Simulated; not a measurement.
Run report: Na2Cd, single-point calculation

- system: Na2Cd (Fd-3m, 6 atoms in the cell)
- method: DFT, PBE, plane waves, PAW, no spin polarisation

The structure was made by swapping elements on the sites of another compound; it need not be a known phase. Some settings of this run were made unusual or wrong on purpose.

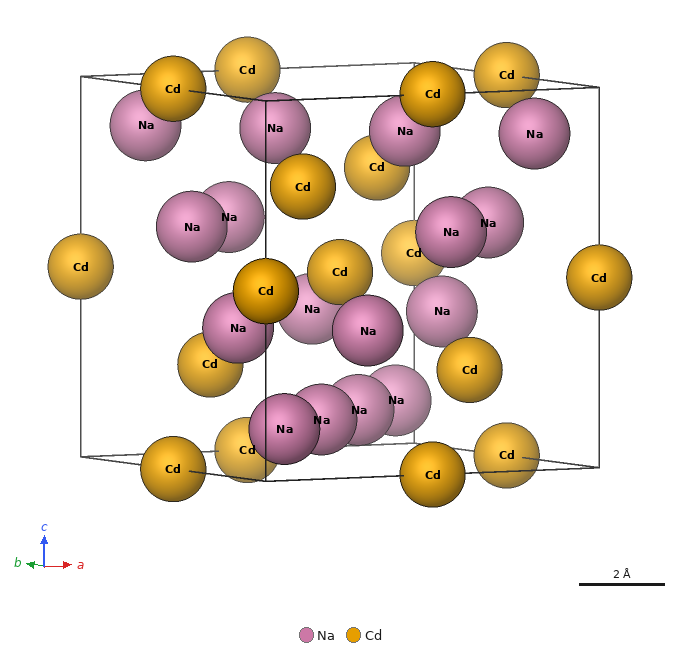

Figure 1. The structure as given in the input (spheres-only view of the cell 4 times as large as that of the calculation, set on its symmetry axes, seen at an oblique angle).

Input file:
```yaml
crystal:
  lattice:
    - [0.0, 4.5038842238, 4.5038842238]
    - [4.5038842238, 0.0, 4.5038842238]
    - [4.5038842238, 4.5038842238, 0.0]
  atoms:
    - { symbol: Na, position: [0.125, 0.125, 0.125] }
    - { symbol: Na, position: [0.625, 0.125, 0.125] }
    - { symbol: Na, position: [0.125, 0.125, 0.625] }
    - { symbol: Na, position: [0.125, 0.625, 0.125] }
    - { symbol: Cd, position: [0.5, 0.5, 0.5] }
    - { symbol: Cd, position: [0.75, 0.75, 0.75] }
basis:
  ecutwfc: 420
kpoints:
  mp_grid: { grid: [1, 1, 1] }
hamiltonian:
  xc: pbe
scf:
  occupations: { method: gaussian, width: 0.1 }
  max_iter: 75
output:
  forces: true
  eigenvalues: true
  stress: true
```

Hardware: 1 thread of Arm Neoverse V2, 24 GiB of memory available, shared host.

Launch command:
```bash
dft run input.yaml --threads 1 --pin off --max-ram 2560MiB --backend cpu --events-out ev --progress --plain --runs-dir out
```

Output:
```
Engine: dft, aarch64-unknown-linux-gnu
Pseudopotentials: kind: paw
Pseudopotential: Na, paw, valence charge 9, recommended cutoff 420 eV (normal), Na.paw
Pseudopotential: Cd, paw, valence charge 20, recommended cutoff 420 eV (normal), Cd.paw
Functional definition: PBE
  parameter kappa = 0.804
  parameter beta = 0.06672455060314922
  exchange = pbe_x(kappa = kappa, mu = beta*pi^2/3)
  correlation = pbe_c(beta = beta)
Crystal: 6 atoms, lattice volume = 182.722 Å³
Basis set: ecut = 420 eV, 3527 PW (Γ), exchange–correlation on 90×90×90 points (8 copies of the dense FFT grid, shifted against one another)
Bands: 46, of which v1, the nominal top of the filled ones, is band 38 counted from 1 (37 counted from 0)
Symmetry: 48 space group operations
Space group: Fd-3m (ITA 227), of the structure as read, at distance tolerance 5.7e-5 Å
k-points: 1
Non-local potential: Na, projectors of the file, l = 0: 3, l = 1: 2, l = 2: 1
Non-local potential: Cd, projectors of the file, l = 0: 3, l = 1: 2, l = 2: 2, l = 3: 1
PAW form: soft (Blöchl's): semilocal exchange-correlation on the pseudo side does not see the compensation charge
PAW one-centre angular grid: Na, 110 points (default); XC on 64 Gauss nodes
PAW one-centre angular grid: Cd, 590 points (default); XC on 64 Gauss nodes
Initial density: superposition of atomic densities (neutral atoms: chi_scale 0, normalization atom), corrected by the library's trained network
Initial wavefunctions: pseudopotential atomic-orbital guess
Functional: x = pbe(κ = 0.804, μ = 0.2195149727645171), c = pbe(β = 0.06672455060314922)
SCF iter   1: F=—  HF=-22445.753700 eV  |F-HF|=—  |Δ(HF+E_count)|=         —  Δρ=1.25e-2  dr2=6.41e-1  ethr=1.77e-3  ⟨swp⟩=8.0  Hψ=168  notcnv=0
preconditioner: auto → Resta (q_TF=auto, 2.357 Å⁻¹)  ε∞=3.8  [insulator: Δε(μ)=0.629 eV  Ē_g=8.725 eV  σ=0.100 eV  W_gap=0.74  n_scr=50 (ndim 8)  ℏωp=14.5 eV  f_vac=0.000  D(μ)=39.66/eV (n_scr^D=748)  ε∞_Penn≈3.8]
SCF iter   2: F=—  HF=-22445.682458 eV  |F-HF|=—  |Δ(HF+E_count)|=   7.12e-2  Δρ=8.04e-3  dr2=2.14e-1  ethr=8.44e-4  ⟨swp⟩=2.0  Hψ=56  notcnv=0
SCF iter   3: F=—  HF=-22445.680640 eV  |F-HF|=—  |Δ(HF+E_count)|=   1.82e-3  Δρ=2.80e-3  dr2=2.44e-2  ethr=2.82e-4  ⟨swp⟩=1.0  Hψ=46  notcnv=0
SCF iter   4: F=—  HF=-22445.683498 eV  |F-HF|=—  |Δ(HF+E_count)|=   2.86e-3  Δρ=9.18e-4  dr2=1.40e-3  ethr=3.21e-5  ⟨swp⟩=2.0  Hψ=59  notcnv=0
SCF iter   5: F=—  HF=-22445.683720 eV  |F-HF|=—  |Δ(HF+E_count)|=   2.22e-4  Δρ=2.70e-4  dr2=1.92e-4  ethr=1.84e-6  ⟨swp⟩=2.0  Hψ=87  notcnv=0
SCF iter   6: F=—  HF=-22445.683818 eV  |F-HF|=—  |Δ(HF+E_count)|=   9.87e-5  Δρ=1.24e-4  dr2=3.72e-5  ethr=2.53e-7  ⟨swp⟩=3.0  Hψ=76  notcnv=0
SCF iter   7: F=—  HF=-22445.684069 eV  |F-HF|=—  |Δ(HF+E_count)|=   2.51e-4  Δρ=2.92e-5  dr2=2.07e-6  ethr=4.89e-8  ⟨swp⟩=2.0  Hψ=76  notcnv=0
SCF iter   8: F=—  HF=-22445.684071 eV  |F-HF|=—  |Δ(HF+E_count)|=   1.09e-6  Δρ=7.66e-6  dr2=1.21e-7  ethr=2.72e-9  ⟨swp⟩=2.0  Hψ=65  notcnv=0
SCF iter   9: F=-22445.684071 eV  HF=-22445.684071 eV  |F-HF|=2.23e-9  |Δ(HF+E_count)|=   1.77e-7  Δρ=1.16e-6  dr2=2.71e-9  ethr=1.32e-10  ⟨swp⟩=4.0  Hψ=145  notcnv=0
SCF 1 converged in 9 iterations: F = -22445.684071 eV  dr2 = 2.71e-9
  greatest PAW one-centre occupation: 1.000 electrons in one spin orbital (limit 2), on the Cd atom at site 5 (counted from 0), in its partial waves of l = 0
SCF converged after 9 iterations
Free energy (F): -22445.684071 eV
Harris-Foulkes:  -22445.684071 eV  (|F-HF|=2.23e-9)
Internal energy: -22445.472667 eV  (E = F + TS)
E sigma→0 (E₀):  -22445.578369 eV
Entropy (-TS):   -0.211404 eV (-35.234 meV/atom)
Fermi energy:    6.086545 eV
--- Per-component energies (eV) ---
  E_band       = -1983.740310
  E_kinetic    = 1506.104252
  E_local      = -13355.706816  (includes V_loc(G=0)·N_el)
  E_nonlocal   = 521.973661
  E_hartree    = 5612.219220
  E_xc         = -510.509522
  E_vxc        = -644.840063  (∫ρ·V_xc dr)
  E_paw        = -9215.611512  (= ΣΔE_a)
  E_vpaw       = -1235.707291  (= ΣTr[D̂ρ^β])
  E_aug_tail   = -0.000141  (compensation charges beyond the density's cutoff)
  E_ewald      = -7003.941809
  E_smearing   = -0.211404  (= −TS)
  E_closure    = -0.000000  (closes the sum)
  Σ components = -22445.684071   (vs F -22445.684071, Δ=0.00e0)
--- Forces (eV/Å), atoms counted from 1 ---
  atom   1  Na    -0.00000000     0.00000000    -0.00000000
  atom   2  Na    -0.00000000    -0.00000000     0.00000000
  atom   3  Na    -0.00000000     0.00000000     0.00000000
  atom   4  Na    -0.00000000    -0.00000000     0.00000000
  atom   5  Cd     0.00000000     0.00000000     0.00000000
  atom   6  Cd     0.00000000     0.00000000    -0.00000000
  max |Σ_I F_I| component: 4.23e-24 eV/Å
--- Stress (GPa, compression-positive) ---
        8.713739       0.000000      -0.000000
        0.000000       8.713739       0.000000
        0.000000      -0.000000       8.713739
  P = ⅓ Tr σ = 8.7137 GPa (87.137 kbar)
--- Band table (eV) ---
  k-point 0: bands = ["-97.0899", "-97.0899", "-58.1351", "-58.1351", "-58.1351", "-58.1347", "-58.1347", "-58.1347", "-48.2469", "-48.2361", "-48.2361", "-48.2361", "-20.2379", "-20.2081", "-20.2081", "-20.2081", "-20.1969", "-20.1969", "-20.1491", "-20.1491", "-20.1491", "-20.0972", "-20.0972", "-20.0972", "-3.0297", "-3.0297", "-3.0193", "-3.0193", "-3.0193", "-2.9217", "-2.9217", "-2.9217", "-2.9213", "-2.9213", "-0.0425", "4.2325", "5.4494", "6.1498", "6.1498", "6.1498", "6.1605", "6.1605", "6.1605", "7.0069", "8.3956", "8.3956"]
```

What the run reported:

- outcome: converged
- space group (tolerance 0.01 Å): Fd-3m (227)
- electrons treated: 76
- free energy: −22445.6841 eV
- Fermi energy: 6.087 eV
- gap on the k-point mesh: none (metallic)
- pressure: 8.71 GPa
- largest force (length of the vector): under 0.001 eV/Å
- wall time: 0.95 s
- peak memory: 0.32 GiB

This input holds a deliberate fault: one k-point for a small cell (`kpoints.mp_grid.grid`). One point cannot sample the zone of a small cell. The program still converged, but the numbers can't be taken as results for the intended system.
